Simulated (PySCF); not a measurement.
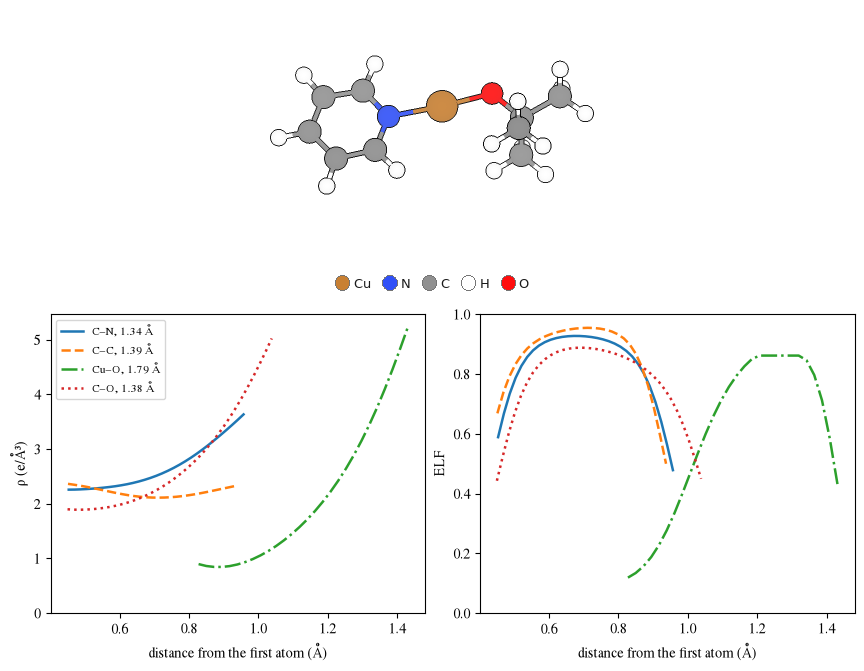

Figure 1: C$_{9}$H$_{14}$CuNO (Cu(py)(OtBu)). Total electron density and ELF along straight lines between neighbouring atoms. The curves leave out the atomic cores. The structure is drawn too.

Geometry: PBE0-D3(BJ)/def2-SVP.

All numbers below come from CAM-B3LYP/def2-SVPD, SCF density, gas phase (PySCF 2.14.0).

```xyz
26

Cu    0.3128    0.6255    0.0650
N     0.4360    0.6229    1.9538
C     0.0301   -0.4443    2.6617
C     0.1102   -0.4950    4.0472
C     0.6310    0.5996    4.7333
C     1.0514    1.7066    3.9998
C     0.9372    1.6788    2.6161
H    -0.3714   -1.2823    2.0873
H    -0.2333   -1.3862    4.5751
H     0.7078    0.5902    5.8229
H     1.4661    2.5893    4.4894
H     1.2557    2.5272    2.0062
O     0.2495    0.7330   -1.7201
C    -0.3012   -0.2410   -2.5354
C    -1.7810   -0.4613   -2.1921
C    -0.1825    0.2500   -3.9832
C     0.4578   -1.5664   -2.3824
H    -2.2742   -1.1900   -2.8570
H    -1.8686   -0.8274   -1.1541
H    -2.3192    0.4969   -2.2564
H    -0.7108    1.2097   -4.0881
H    -0.6000   -0.4668   -4.7085
H     0.8771    0.4234   -4.2251
H     0.3611   -1.9303   -1.3445
H     1.5279   -1.4014   -2.5813
H     0.0889   -2.3547   -3.0597
```

Question: What can be read from the curves?

Answer: C–N (1.34 Å): ρ is about 2.4 e/Å³ halfway; the ELF peaks at about 0.95 between the atoms (localised, covalent bonding).
C–C (1.39 Å): ρ at the midpoint is about 2.1 e/Å³; the ELF peaks at about 0.95 between the atoms: localised, covalent bonding.
Cu–O (1.79 Å): ρ is about 0.84 e/Å³ halfway; the ELF peaks at about 0.85 in the valence shell of O, 0.6 Å from its nucleus, and is about 0.20 at the midpoint.
C–O (1.38 Å): the density is about 2.2 e/Å³ at the midpoint, with its minimum of 1.9 e/Å³ about 0.5 Å from C; the ELF peaks at about 0.90 between the atoms, as expected for a polar covalent bond.

Cost: the TDDFT CAM-B3LYP/def2-SVPD run behind this (26 atoms in its input) needed 1.8 min on 2 threads of AMD EPYC 9R45, with a peak memory of 3.5 GiB. The host was shared with other jobs.
